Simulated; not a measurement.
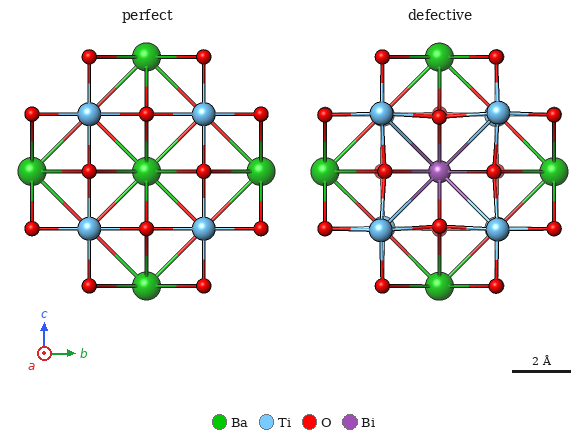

Left: perfect BaTiO$_{3}$. Right: the same region with one point defect, after relaxing the atoms in a supercell of 40 sites. The picture is a ball-and-stick view of the atoms within 5.4 Å of one point, in a slice 5.0 Å thick across the line of sight, seen along the a axis.

Level of theory: DFT, PBEsol, PAW, plane waves. Set-up: plane-wave cutoff 420 eV; k-point mesh 1 × 1 × 1; mesh shifted by (0.25, 0.25, 0.25); no spin polarisation. Fermi-Dirac smearing of 0.01 eV. A uniform background neutralises the charged cell. The axes drawn are those of the host's conventional cell.

What kind of defect was made?

A barium atom is replaced by bismuth.

The charge state of the cell is −1.

What does the relaxation do around it?

In the host the Ba atom has 12 O at 2.81 Å; the Bi atom ends with 4 O at 2.31 to 2.33 Å. Of the host's atoms, an oxygen atom moves furthest from its site, by 0.15 Å. The Bi atom itself moves 0.54 Å from where it was put.

Limits of the set-up: the periodic images lie only 7.9 Å apart, so the values are limited by the cell's size; the cell is charged, on a uniform background, and energies carry no finite-size correction.

Run time: the PBEsol relaxation behind this (40 atoms in its input) took 46 s (wall time) on 7 threads of Arm Neoverse V2. Command: `dft run in.yaml --threads 7 --pin off --max-ram 13300MiB --runs-dir r --events-out ev --progress --plain`. The machine was shared, and the program was a development build.
